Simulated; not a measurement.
# Structure: 1T-PtTe₂ monolayer

1T-PtTe₂ monolayer; a = 3.973 Å in the plane. The picture shows the structure after relaxing cell and atoms with PBE with D3(BJ) dispersion.

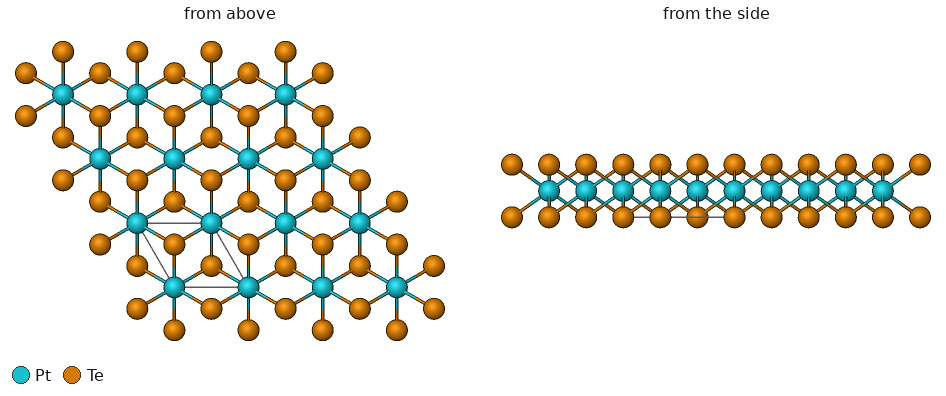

From bottom to top the planes hold Te, Pt, Te, and the layer measures 2.82 Å from the lowest to the highest nuclei. Each Pt has six Te neighbours, 2.69 Å away, at the corners of an octahedron. Seen from above, the upper and lower neighbours of Pt show at different places, turned by about 60°, which tells the octahedron from a prism.

Run time: 29 s on 4 threads of Arm Neoverse V1, shared host (cell relaxation, PBE-D3(BJ), Te2Pt, 3 atoms, k-mesh 12×12×1, cutoff 420 eV).
